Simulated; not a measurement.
## Electronic structure of C$_{5}$H$_{8}$O in real space

Input file:

```
crystal:
  periodic: [false, false, false]
  atoms:
    - {symbol: C, position_ang: [1.229403, 1.671735, 1.889442]}
    - {symbol: C, position_ang: [0.884236, 0.595760, 1.484219]}
    - {symbol: C, position_ang: [0.468403, -0.698293, 0.968288]}
    - {symbol: C, position_ang: [0.191201, -0.687216, -0.535951]}
    - {symbol: C, position_ang: [-0.965933, 0.217253, -0.912652]}
    - {symbol: O, position_ang: [-1.193041, 0.261302, -2.304227]}
    - {symbol: H, position_ang: [1.536111, 2.622819, 2.255188]}
    - {symbol: H, position_ang: [-0.427858, -1.025108, 1.508366]}
    - {symbol: H, position_ang: [1.246513, -1.434411, 1.192459]}
    - {symbol: H, position_ang: [-0.028983, -1.713596, -0.852417]}
    - {symbol: H, position_ang: [1.085173, -0.365645, -1.076815]}
    - {symbol: H, position_ang: [-1.873049, -0.094133, -0.372877]}
    - {symbol: H, position_ang: [-0.747811, 1.243532, -0.610192]}
    - {symbol: H, position_ang: [-1.417166, -0.623300, -2.603933]}
basis:
  gaussian: {orbitals: def2-TZVPP}
hamiltonian: {xc: pbe0, dispersion: d4}
output: {orbitals: {seedname: orbitals}}
```

Command:

```sh
dft run in.yaml --threads 4 --pin off --events-out ev --progress --plain --max-ram 10444MiB
```

Geometry: PBE0-D4/def2-TZVP.

Method: RKS PBE0-D4/def2-TZVPP.

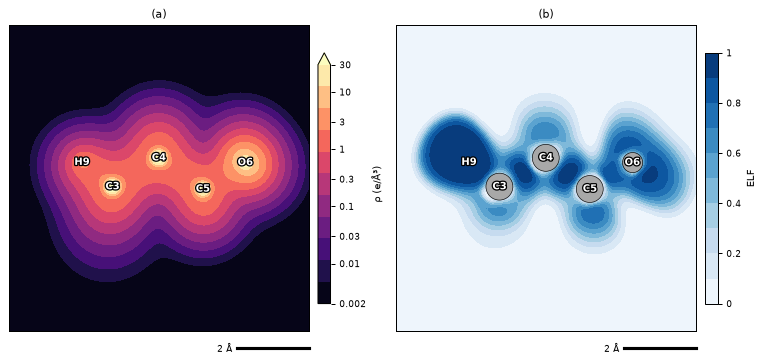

Figure 1. (a) electron density; (b) electron localisation function on the plane of atoms C4, C3 and H9. Grey discs cover the atomic cores in the ELF map.

### Interpret the plot.

Atoms in the plane: C, O and H. C–O (1.41 Å): ρ is about 2.1 e/Å³ halfway, with its minimum of 1.8 e/Å³ about 0.5 Å from C; the ELF peaks at about 0.90 between the atoms: a polar covalent bond. The ELF also peaks beside O6, away from the bonds: lone-pair regions.

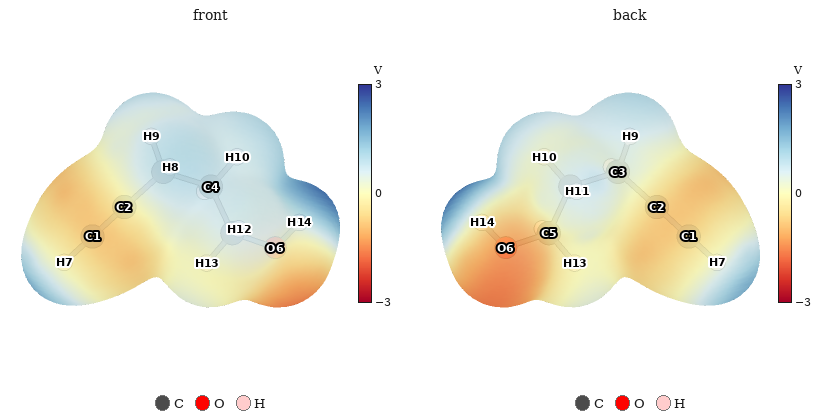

Figure 2. The electrostatic potential painted on the density surface at 0.002 e/bohr³, seen from the front and from behind; the colour scale runs from red (negative) to blue (positive).

### Which sites attract a positive test charge, and which a negative one?

A positive charge is drawn to the negative regions and a negative charge to the positive ones. The most negative region (about −1.6 V) lies over O6, the most positive (about +2.3 V) over H14. O6 is a likely acceptor of a hydrogen bond.

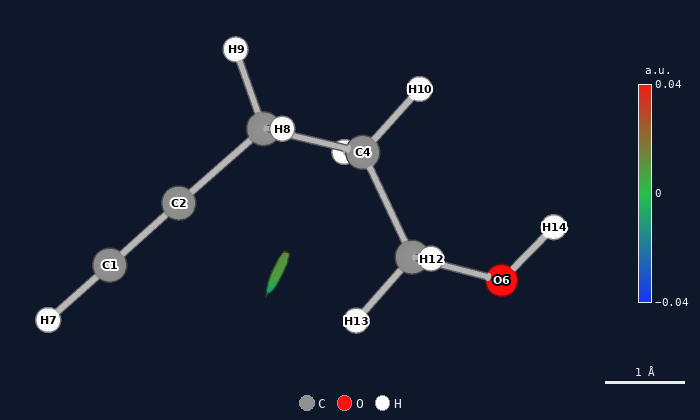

Figure 3. Non-covalent interaction (NCI) plot: the surface where the reduced density gradient is 0.5, for densities under 0.05 a.u., coloured by sign(λ₂)ρ; seen at an oblique angle.

### What holds or crowds the atoms apart from the covalent bonds?

Near H13, C2 and C5: mostly steric crowding (olive to red).

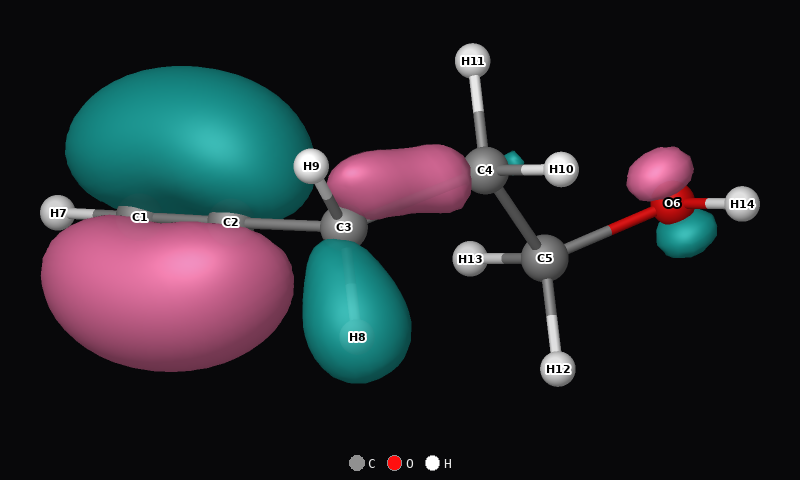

Figure 4. The HOMO−1 at ±0.15 Å⁻³ᐟ² (teal and pink are the two phases), seen from one side.

### Describe this orbital and give its energy.

By Hirshfeld shares it lies mainly on C1 (about 45 %), C2 (about 35 %) and C3 (about 5 %); π-bonding across C1–C2. Its energy is −7.80 eV.

The PBE0-D4/def2-TZVPP single point behind this (14 atoms in its input) took 4.1 s on 4 threads of Arm Neoverse V1. The host was shared, so the time is rough. The program was a development build.
